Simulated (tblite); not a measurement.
Geometry relaxation, with input and output: C7H18N2Si (part 3 of 4)

The same run, continued: C7H18N2Si; GFN2-xTB geometry optimisation, gas phase (tblite 0.8.0). It belongs to a series of runs on one base structure; here: H on C replaced by cPr.

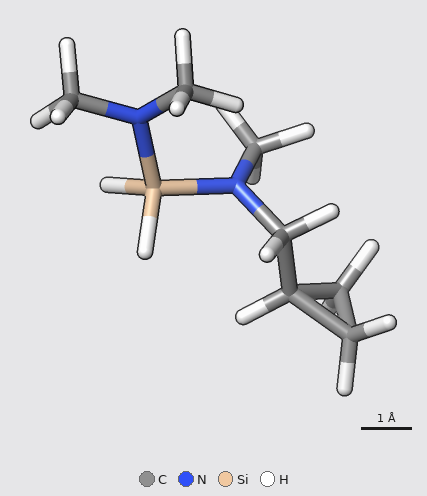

*The geometry at step 166 of the log (stick view, seen at a tilt).*

Trajectory as extended XYZ, continued
```
28
Properties=species:S:1:pos:R:3:forces:R:3 step=127 energy=-864.29094
C     2.6918    0.1894    1.0513    0.0210   0.0080   0.0160
N     2.5718    0.1113   -0.3817   -0.0040   0.0010   0.0030
C     3.7888    0.4504   -1.0677   -0.0150  -0.0060  -0.0040
Si    1.0898   -0.0918   -1.2319   -0.0100   0.0230  -0.0080
N    -0.1549   -0.4440   -0.1079   -0.0020   0.0100  -0.0030
C    -0.4578   -1.7811    0.3288    0.0000   0.0060  -0.0080
C    -1.0855    0.5513    0.3590   -0.0040  -0.0090   0.0000
C    -2.4746    0.3762   -0.2233   -0.0010   0.0260  -0.0060
C    -3.5518   -0.3015    0.5670   -0.0030   0.0010  -0.0060
C    -3.6195    1.1753    0.3230    0.0070  -0.0050   0.0000
H     3.0123    1.1888    1.3706   -0.0030   0.0000  -0.0030
H     3.4317   -0.5348    1.4129   -0.0060   0.0170   0.0000
H     1.7310   -0.0322    1.5066    0.0120  -0.0030  -0.0060
H     3.6534    0.3104   -2.1362   -0.0040  -0.0030  -0.0090
H     4.0716    1.4951   -0.8861    0.0030  -0.0070  -0.0030
H     4.6128   -0.1862   -0.7295    0.0040  -0.0130   0.0010
H     1.2431   -1.2139   -2.1673    0.0030  -0.0050   0.0010
H     0.6806    1.1198   -1.9615    0.0160  -0.0050   0.0140
H    -0.4607   -1.8394    1.4241    0.0000   0.0080   0.0010
H    -1.4405   -2.1039   -0.0291   -0.0020  -0.0140  -0.0020
H     0.2930   -2.4670   -0.0517    0.0100   0.0040   0.0070
H    -0.6979    1.5332    0.0775   -0.0070  -0.0130   0.0140
H    -1.1483    0.5127    1.4571   -0.0020   0.0050  -0.0020
H    -2.4534    0.2013   -1.2923    0.0000   0.0010  -0.0090
H    -4.2505   -0.9415    0.0501   -0.0180  -0.0090   0.0010
H    -3.3106   -0.6386    1.5641   -0.0130  -0.0040   0.0060
H    -4.3651    1.5485   -0.3634    0.0240   0.0020   0.0110
H    -3.4218    1.8392    1.1517   -0.0060  -0.0170  -0.0040
28
Properties=species:S:1:pos:R:3:forces:R:3 step=137 energy=-864.29476
C     2.7115    0.2193    1.0487    0.0350   0.0170   0.0210
N     2.5798    0.0859   -0.3795    0.0110   0.0040   0.0030
C     3.7928    0.4021   -1.0851   -0.0180   0.0000  -0.0050
Si    1.0836   -0.0742   -1.2151   -0.0070   0.0540   0.0050
N    -0.1496   -0.4258   -0.0760    0.0020   0.0150  -0.0030
C    -0.4633   -1.7658    0.3463    0.0140   0.0150  -0.0190
C    -1.0986    0.5603    0.3708    0.0040  -0.0110   0.0060
C    -2.4760    0.3819   -0.2374   -0.0030   0.0460   0.0190
C    -3.5538   -0.3331    0.5210    0.0050   0.0220  -0.0050
C    -3.6228    1.1531    0.3420   -0.0150   0.0000   0.0120
H     3.0439    1.2271    1.3289   -0.0070  -0.0040  -0.0160
H     3.4491   -0.4964    1.4303   -0.0070   0.0100   0.0040
H     1.7537    0.0252    1.5226    0.0030  -0.0180  -0.0220
H     3.6480    0.2394   -2.1498   -0.0090  -0.0130   0.0160
H     4.0801    1.4508   -0.9315    0.0130  -0.0330  -0.0030
H     4.6173   -0.2312   -0.7393   -0.0220   0.0130  -0.0020
H     1.2210   -1.1795   -2.1713    0.0020  -0.0100  -0.0070
H     0.6944    1.1591   -1.9239   -0.0090  -0.0440   0.0330
H    -0.5198   -1.8175    1.4405    0.0120  -0.0070  -0.0160
H    -1.4245   -2.1000   -0.0579    0.0070  -0.0060  -0.0020
H     0.3116   -2.4446    0.0037    0.0160  -0.0050   0.0190
H    -0.7107    1.5471    0.1053   -0.0220  -0.0260   0.0000
H    -1.1896    0.5179    1.4673    0.0270  -0.0150  -0.0110
H    -2.4446    0.2514   -1.3132   -0.0090   0.0030   0.0290
H    -4.2520   -0.9525   -0.0222    0.0100   0.0060  -0.0070
H    -3.3177   -0.7088    1.5064   -0.0080  -0.0040  -0.0280
H    -4.3665    1.5660   -0.3226    0.0060  -0.0200   0.0070
H    -3.4184    1.7704    1.2049   -0.0290   0.0130  -0.0280
28
Properties=species:S:1:pos:R:3:forces:R:3 step=147 energy=-864.30510
C     2.7839    0.3191    1.0402    0.0030   0.0220   0.0250
N     2.6041    0.0269   -0.3592    0.0010   0.0090   0.0010
C     3.7964    0.2450   -1.1337   -0.0150  -0.0020  -0.0100
Si    1.0733   -0.0211   -1.1461   -0.0240   0.0620  -0.0210
N    -0.1431   -0.3641    0.0140    0.0130   0.0130   0.0110
C    -0.4753   -1.7213    0.3633    0.0170   0.0030   0.0080
C    -1.1248    0.5981    0.4443    0.0100   0.0050   0.0070
C    -2.4737    0.4405   -0.2303    0.0100  -0.0060   0.0140
C    -3.5453   -0.4023    0.3942    0.0280   0.0120  -0.0010
C    -3.6763    1.0903    0.3844   -0.0120   0.0000   0.0070
H     3.1107    1.3571    1.1983   -0.0260  -0.0640   0.0010
H     3.5438   -0.3441    1.4709   -0.0320   0.0280  -0.0240
H     1.8411    0.1629    1.5591    0.0420   0.0080  -0.0020
H     3.5961    0.0152   -2.1758    0.0070  -0.0350  -0.0170
H     4.1313    1.2882   -1.0727    0.0060  -0.0010   0.0150
H     4.6095   -0.3953   -0.7784    0.0000  -0.0020   0.0200
H     1.1547   -1.1045   -2.1309    0.0200  -0.0020  -0.0470
H     0.7148    1.2431   -1.8126   -0.0380  -0.0130   0.0240
H    -0.6570   -1.7991    1.4398   -0.0190   0.0050   0.0310
H    -1.3732   -2.0623   -0.1622    0.0160  -0.0450   0.0090
H     0.3521   -2.3767    0.1092    0.0120   0.0000  -0.0290
H    -0.7391    1.5979    0.2310    0.0240  -0.0190   0.0150
H    -1.2592    0.5089    1.5334   -0.0070   0.0130  -0.0230
H    -2.4037    0.4308   -1.3120    0.0110   0.0100   0.0170
H    -4.1831   -0.9859   -0.2532   -0.0190   0.0230   0.0190
H    -3.3288   -0.8831    1.3373   -0.0220   0.0120  -0.0180
H    -4.4134    1.5487   -0.2565   -0.0010  -0.0280  -0.0350
H    -3.5369    1.6143    1.3184   -0.0050  -0.0060   0.0030
28
Properties=species:S:1:pos:R:3:forces:R:3 step=157 energy=-864.31474
C     2.8125    0.3813    1.0185   -0.0360  -0.0040   0.0280
N     2.5982    0.0283   -0.3624   -0.0280   0.0120   0.0240
C     3.7936    0.1565   -1.1520    0.0030  -0.0360   0.0080
Si    1.0518    0.0264   -1.1213    0.0060  -0.0060  -0.0040
N    -0.1434   -0.3520    0.0531    0.0200   0.0170   0.0020
C    -0.4474   -1.7207    0.3857    0.0000   0.0340  -0.0080
C    -1.1391    0.5963    0.4845   -0.0060   0.0010   0.0020
C    -2.4754    0.4650   -0.2208    0.0220  -0.0600   0.0060
C    -3.5571   -0.4189    0.3263    0.0230  -0.0360  -0.0060
C    -3.6976    1.0686    0.4013   -0.0220   0.0180  -0.0200
H     3.1590    1.4171    1.1276   -0.0060   0.0020  -0.0210
H     3.5712   -0.2743    1.4567    0.0150  -0.0160   0.0140
H     1.8841    0.2646    1.5722    0.0020  -0.0080  -0.0350
H     3.5840   -0.1279   -2.1786   -0.0110   0.0030  -0.0210
H     4.1742    1.1860   -1.1457   -0.0130  -0.0130  -0.0130
H     4.5785   -0.4981   -0.7600    0.0120   0.0100   0.0170
H     1.1370   -1.0089   -2.1580   -0.0100   0.0160  -0.0150
H     0.6609    1.3113   -1.7213   -0.0140   0.0300  -0.0080
H    -0.7118   -1.7978    1.4438    0.0150  -0.0090   0.0460
H    -1.2843   -2.1104   -0.2026   -0.0240  -0.0020  -0.0170
H     0.4244   -2.3401    0.1978    0.0290  -0.0050   0.0000
H    -0.7446    1.5987    0.3003   -0.0060  -0.0010   0.0270
H    -1.2947    0.4869    1.5681   -0.0050  -0.0190  -0.0140
H    -2.3849    0.5183   -1.2994    0.0170   0.0060   0.0010
H    -4.1843   -0.9567   -0.3693    0.0160  -0.0100  -0.0010
H    -3.3696   -0.9588    1.2418    0.0190   0.0070   0.0160
H    -4.4223    1.5458   -0.2376   -0.0330   0.0490  -0.0390
H    -3.5939    1.5408    1.3656    0.0150   0.0180   0.0280
28
Properties=species:S:1:pos:R:3:forces:R:3 step=166 energy=-864.32307
C     2.8332    0.4405    0.9947   -0.0340  -0.0050  -0.0220
N     2.5822   -0.0035   -0.3547   -0.0300   0.0040  -0.0200
C     3.7673    0.0380   -1.1690   -0.0010   0.0350   0.0230
Si    1.0260    0.0941   -1.0865   -0.0280  -0.0240  -0.0390
N    -0.1297   -0.3286    0.1139   -0.0190   0.0670  -0.0010
C    -0.4086   -1.7130    0.4077   -0.0080   0.0730  -0.0300
C    -1.1519    0.5914    0.5476   -0.0330   0.0160   0.0250
C    -2.4619    0.4869   -0.2109    0.0370  -0.0490   0.0090
C    -3.5478   -0.4380    0.2536    0.0150  -0.0230  -0.0210
C    -3.7188    1.0430    0.3889    0.0370   0.0380  -0.0110
H     3.1876    1.4790    1.0172    0.0040  -0.0020   0.0270
H     3.5984   -0.1898    1.4592   -0.0170   0.0000  -0.0050
H     1.9143    0.3693    1.5709    0.0150  -0.0030   0.0000
H     3.5295   -0.2925   -2.1767    0.0400  -0.0510   0.0460
H     4.1757    1.0544   -1.2303    0.0150   0.0220  -0.0170
H     4.5394   -0.6082   -0.7383   -0.0170  -0.0140  -0.0630
H     1.0798   -0.8629   -2.1980   -0.0100  -0.0030   0.0080
H     0.6230    1.4111   -1.6116    0.0330   0.0040   0.0410
H    -0.7319   -1.8135    1.4478    0.0440  -0.0160   0.0120
H    -1.1983   -2.1192   -0.2343    0.0070  -0.0060   0.0010
H     0.4973   -2.2959    0.2592   -0.0260  -0.0020   0.0120
H    -0.7603    1.6064    0.4310   -0.0080  -0.0390   0.0120
H    -1.3435    0.4250    1.6173   -0.0220  -0.0030  -0.0040
H    -2.3340    0.6048   -1.2811    0.0180  -0.0440   0.0170
H    -4.1338   -0.9672   -0.4829    0.0020   0.0240  -0.0130
H    -3.3798   -1.0073    1.1565    0.0010   0.0190  -0.0190
H    -4.4143    1.5575   -0.2565   -0.0220  -0.0470  -0.0050
H    -3.6598    1.4652    1.3799    0.0070   0.0290   0.0340
28
Properties=species:S:1:pos:R:3:forces:R:3 step=176 energy=-864.33279
C     2.8174    0.4653    0.9732    0.0070  -0.0260  -0.0290
N     2.5607   -0.0058   -0.3669    0.0010  -0.0070  -0.0040
C     3.7455   -0.0222   -1.1831   -0.0010  -0.0110   0.0150
Si    0.9972    0.1445   -1.0743    0.0290  -0.0200   0.0200
N    -0.1159   -0.3002    0.1611    0.0120   0.0100  -0.0160
C    -0.3712   -1.6967    0.4195    0.0060   0.0450   0.0180
C    -1.1614    0.5872    0.6049    0.0200  -0.0130  -0.0140
C    -2.4371    0.4911   -0.2043    0.0010  -0.0020  -0.0020
C    -3.5263   -0.4449    0.2191   -0.0260  -0.0440  -0.0040
C    -3.7146    1.0329    0.3627    0.0010   0.0150  -0.0230
H     3.1966    1.4945    0.9770    0.0100   0.0130   0.0030
H     3.5614   -0.1724    1.4584    0.0280  -0.0220  -0.0030
H     1.8953    0.4279    1.5460   -0.0070   0.0060   0.0030
H     3.5056   -0.4193   -2.1657   -0.0090   0.0160   0.0050
H     4.1685    0.9829   -1.3071   -0.0060   0.0050  -0.0180
H     4.5126   -0.6553   -0.7257   -0.0210   0.0020   0.0170
H     1.0041   -0.7696   -2.2225   -0.0020   0.0140   0.0160
H     0.6241    1.4950   -1.5231   -0.0130   0.0170   0.0060
H    -0.6891   -1.8267    1.4577   -0.0020  -0.0150   0.0030
H    -1.1481   -2.1073   -0.2352   -0.0100   0.0100   0.0190
H     0.5456   -2.2596    0.2652    0.0110  -0.0020  -0.0170
H    -0.7765    1.6085    0.5488   -0.0080   0.0120  -0.0030
H    -1.3908    0.3680    1.6566    0.0190   0.0020   0.0080
H    -2.2679    0.6121   -1.2681    0.0040  -0.0030   0.0130
H    -4.0879   -0.9690   -0.5387   -0.0150  -0.0040  -0.0150
H    -3.3760   -1.0175    1.1210   -0.0080  -0.0400   0.0160
H    -4.4022    1.5331   -0.2995   -0.0340   0.0220  -0.0330
H    -3.6905    1.4510    1.3571    0.0130   0.0200   0.0190
28
Properties=species:S:1:pos:R:3:forces:R:3 step=186 energy=-864.33652
C     2.8350    0.4818    0.9623    0.0120  -0.0040   0.0040
N     2.5569   -0.0051   -0.3669   -0.0120  -0.0160   0.0000
C     3.7347   -0.0589   -1.1898   -0.0060  -0.0060   0.0080
Si    0.9903    0.1804   -1.0550   -0.0010   0.0160   0.0050
N    -0.1085   -0.2867    0.1838    0.0050   0.0000  -0.0140
C    -0.3429   -1.6883    0.4280    0.0200   0.0060   0.0180
C    -1.1757    0.5715    0.6286    0.0060  -0.0110   0.0000
C    -2.4383    0.4690   -0.2023    0.0040   0.0260  -0.0010
C    -3.5500   -0.4491    0.2038    0.0080  -0.0100  -0.0050
C    -3.7167    1.0331    0.3397    0.0010   0.0150  -0.0150
H     3.2020    1.5161    0.9449    0.0170  -0.0070   0.0230
H     3.5971   -0.1427    1.4384   -0.0040  -0.0040  -0.0090
H     1.9242    0.4422    1.5543    0.0190   0.0030  -0.0080
H     3.4766   -0.4553   -2.1684    0.0140   0.0100   0.0170
H     4.1848    0.9337   -1.3232   -0.0040  -0.0140  -0.0140
H     4.4815   -0.7109   -0.7255    0.0110   0.0090  -0.0260
H     0.9759   -0.6996   -2.2291    0.0050   0.0190   0.0070
H     0.6194    1.5489   -1.4496   -0.0020   0.0010  -0.0060
H    -0.6406   -1.8382    1.4691   -0.0130  -0.0070   0.0200
H    -1.1264   -2.0978   -0.2188   -0.0150  -0.0030   0.0110
H     0.5778   -2.2371    0.2505    0.0180  -0.0170  -0.0240
H    -0.8111    1.6020    0.5973   -0.0120  -0.0040  -0.0080
H    -1.4083    0.3246    1.6731   -0.0220   0.0230   0.0090
H    -2.2426    0.5823   -1.2620   -0.0140  -0.0040  -0.0070
H    -4.1074   -0.9583   -0.5673   -0.0100  -0.0080  -0.0190
H    -3.4271   -1.0340    1.1019    0.0000   0.0010   0.0390
H    -4.3905    1.5400   -0.3331   -0.0060   0.0060  -0.0220
H    -3.6910    1.4639    1.3294   -0.0190  -0.0220   0.0160
28
Properties=species:S:1:pos:R:3:forces:R:3 step=196 energy=-864.34224
C     2.8669    0.4699    0.9646   -0.0040  -0.0090   0.0180
N     2.5571   -0.0075   -0.3608   -0.0100   0.0000  -0.0110
C     3.7187   -0.0766   -1.2056   -0.0020   0.0040   0.0020
Si    0.9848    0.2240   -1.0211   -0.0100   0.0110  -0.0100
N    -0.1008   -0.2705    0.2202   -0.0210  -0.0070  -0.0480
C    -0.3165   -1.6807    0.4384    0.0030   0.0020   0.0130
C    -1.1919    0.5650    0.6546    0.0100  -0.0030   0.0060
C    -2.4401    0.4434   -0.1961    0.0180   0.0050  -0.0020
C    -3.5715   -0.4544    0.2024    0.0200   0.0140  -0.0080
C    -3.7306    1.0328    0.2880    0.0200   0.0130  -0.0080
H     3.2534    1.4968    0.9505    0.0270   0.0000  -0.0130
H     3.6229   -0.1721    1.4248    0.0100  -0.0160   0.0100
H     1.9650    0.4477    1.5705    0.0090  -0.0140   0.0020
H     3.4394   -0.4730   -2.1785    0.0030   0.0220   0.0180
H     4.1749    0.9120   -1.3490    0.0100  -0.0270  -0.0180
H     4.4677   -0.7367   -0.7565    0.0010   0.0210  -0.0100
H     0.9505   -0.6105   -2.2280    0.0000   0.0050   0.0080
H     0.6225    1.6060   -1.3737    0.0020   0.0030   0.0140
H    -0.5279   -1.8667    1.4958   -0.0170   0.0070   0.0040
H    -1.1548   -2.0659   -0.1549    0.0420   0.0070   0.0300
H     0.5860   -2.2235    0.1649   -0.0430   0.0180   0.0070
H    -0.8456    1.6018    0.6256   -0.0060   0.0020   0.0010
H    -1.4341    0.3193    1.6970   -0.0140  -0.0160   0.0020
H    -2.2194    0.5217   -1.2543   -0.0050   0.0070  -0.0070
H    -4.1027   -0.9816   -0.5749   -0.0250  -0.0340   0.0060
H    -3.4859   -1.0073    1.1259   -0.0010  -0.0020  -0.0080
H    -4.3708    1.5304   -0.4248   -0.0100  -0.0180   0.0190
H    -3.7379    1.4838    1.2694   -0.0100   0.0040  -0.0170
28
Properties=species:S:1:pos:R:3:forces:R:3 step=206 energy=-864.34775
C     2.8989    0.4302    0.9711   -0.0090   0.0100   0.0280
N     2.5611   -0.0053   -0.3620   -0.0070   0.0060  -0.0040
C     3.7074   -0.0848   -1.2266    0.0020  -0.0040  -0.0030
Si    0.9854    0.2709   -1.0003   -0.0270   0.0060  -0.0210
N    -0.1074   -0.2448    0.2243   -0.0170  -0.0050  -0.0150
C    -0.2829   -1.6549    0.4729   -0.0160  -0.0160   0.0030
C    -1.2168    0.5682    0.6530   -0.0010   0.0090   0.0150
C    -2.4551    0.4339   -0.2123    0.0240  -0.0090   0.0060
C    -3.5874   -0.4651    0.1839    0.0160   0.0180   0.0090
C    -3.7523    1.0228    0.2547    0.0100   0.0050  -0.0040
H     3.3481    1.4316    0.9698   -0.0090  -0.0020   0.0080
H     3.6152   -0.2601    1.4275    0.0070  -0.0230  -0.0420
H     1.9971    0.4486    1.5784    0.0220   0.0150  -0.0130
H     3.4104   -0.5220   -2.1753    0.0130  -0.0140  -0.0290
H     4.1513    0.8992   -1.4281   -0.0260   0.0130   0.0390
H     4.4768   -0.7128   -0.7684   -0.0060  -0.0170  -0.0120
H     0.9289   -0.5220   -2.2363    0.0160   0.0180   0.0240
H     0.6300    1.6688   -1.2971    0.0260  -0.0190   0.0140
H    -0.4480   -1.8319    1.5405    0.0090   0.0170   0.0110
H    -1.1380   -2.0680   -0.0751    0.0260   0.0260  -0.0090
H     0.6160   -2.1837    0.1655   -0.0170   0.0050   0.0240
H    -0.8883    1.6110    0.6380   -0.0100   0.0040  -0.0070
H    -1.4660    0.3080    1.6900   -0.0150  -0.0070   0.0060
H    -2.2199    0.5072   -1.2683   -0.0270  -0.0070   0.0120
H    -4.1126   -1.0072   -0.5885   -0.0020   0.0070   0.0090
H    -3.5112   -1.0046    1.1167    0.0200  -0.0080  -0.0210
H    -4.3913    1.5106   -0.4657    0.0020  -0.0130   0.0010
H    -3.7705    1.4838    1.2319   -0.0060  -0.0140  -0.0290
```

Timing: the GFN2-xTB geometry optimisation behind this (28 atoms in its input) took 3.3 s of wall time on one thread of Arm Neoverse V1, with a peak memory of 0.19 GiB. The host was shared, so the time is rough.
